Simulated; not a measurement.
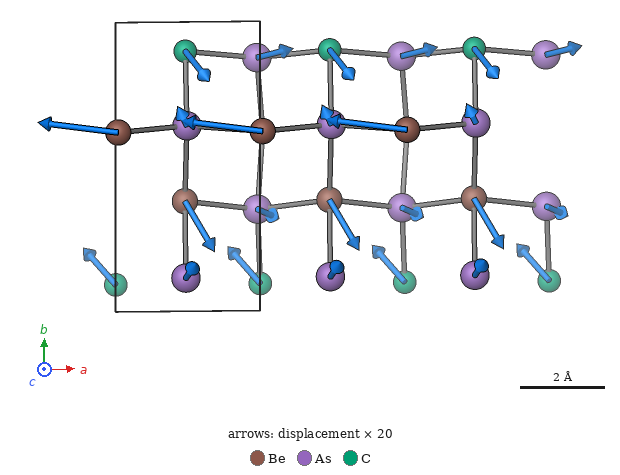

This is a relaxation of solid BeAs$_{2}$C (a generated structure, set up in P1). The starting structure is drawn; blue arrows show the displacements (the part carried along by the change of the cell is left out), magnified 20 times.

Style: ball-and-stick. Shown: the cell of the calculation, repeated 3 × 1 × 1 with one cell outlined, along the c axis.

Case: shaken.

Theory: DFT, PBEsol, plane waves, PAW.

Input
```yaml
crystal:
  lattice:
    - [3.4431678594, 0.0157434787, -0.0469487177]
    - [0.0316833868, 6.8943303982, 0.0858840058]
    - [-0.0645770858, 0.0586997296, 4.7471086049]
  atoms:
    - { symbol: Be, position: [0.0188677788, 0.6200605254, -0.0052421439] }
    - { symbol: As, position: [0.4943282967, 0.6410765435, 0.7174305484] }
    - { symbol: Be, position: [0.4804251182, 0.3804345651, 0.4850210991] }
    - { symbol: As, position: [-0.0171028135, 0.350595493, 0.2272919255] }
    - { symbol: C, position: [0.0019757825, 0.093594771, 0.0160201365] }
    - { symbol: As, position: [0.4875322923, 0.1148587106, 0.7587434489] }
    - { symbol: C, position: [0.4827571277, 0.89863947, 0.4963919754] }
    - { symbol: As, position: [-0.0220249119, 0.8744482449, 0.2718815471] }
kpoints:
  mp_grid: { grid: [6, 4, 4] }
hamiltonian:
  xc: pbesol
scf:
  occupations: { method: fermi_dirac, width: 0.05 }
relax:
  f_tol: 0.01
  cell: {}
  max_steps: 120
```

Launched with:
```bash
dft run input.yaml --threads 4 --pin off --max-ram 4608MiB --backend cpu --events-out ev --progress --plain --runs-dir out
```

Q: Atoms of which element are displaced furthest, and by how much?

A: Beryllium: up to 0.10 Å, against 0.07 Å for carbon.

Q: Describe the change and its energy.

A: Over 4 accepted moves (5 points after the start) the energy falls by 28.8 meV per atom. The largest force component goes from 1.1 to 0.0036 eV/Å. Pressure: 1.28 GPa at the start and 0.01 GPa at the end. At 1 point the geometry stayed and the basis and grid were re-selected for the new cell (energy shift of 0.1 meV per atom at most each time). The atom that moves furthest relative to the cell is Be1 (0.10 Å roughly along [−3 0 −1]). By element the largest moves are Be 0.10 Å, C 0.07 Å, As 0.05 Å. Cell: a 3.444 → 3.451 Å (+0.2 %), b 6.895 → 6.942 Å (+0.7 %), c 4.748 → 4.746 Å (0.0 %), α 88.6° → 90.0°, β 91.6° → 90.0°, γ 89.5° → 90.0°. Volume +1.0 %. Near-neighbour distances that change, for instance: C5–As8 1.919 → 1.987 Å, Be3–As4 2.093 → 2.152 Å, As2–Be3 2.132 → 2.190 Å, As4–C5 2.059 → 2.003 Å. Bond angles that change, for instance: C5–As8–C7 101.7° → 107.2°, Be1–As4–Be3 98.1° → 103.4°, As2–Be1–As8 112.3° → 107.3°. The space group (tolerance 0.01 Å) goes from P1 (No. 1) to Pmn2_1 (No. 31).

Cost: the PBEsol relaxation behind this (8 atoms in its input) took 35 s of wall time on 4 threads of Arm Neoverse V2, with a peak memory of 0.51 GiB. The host was shared, so the time is rough. The program was a development build.
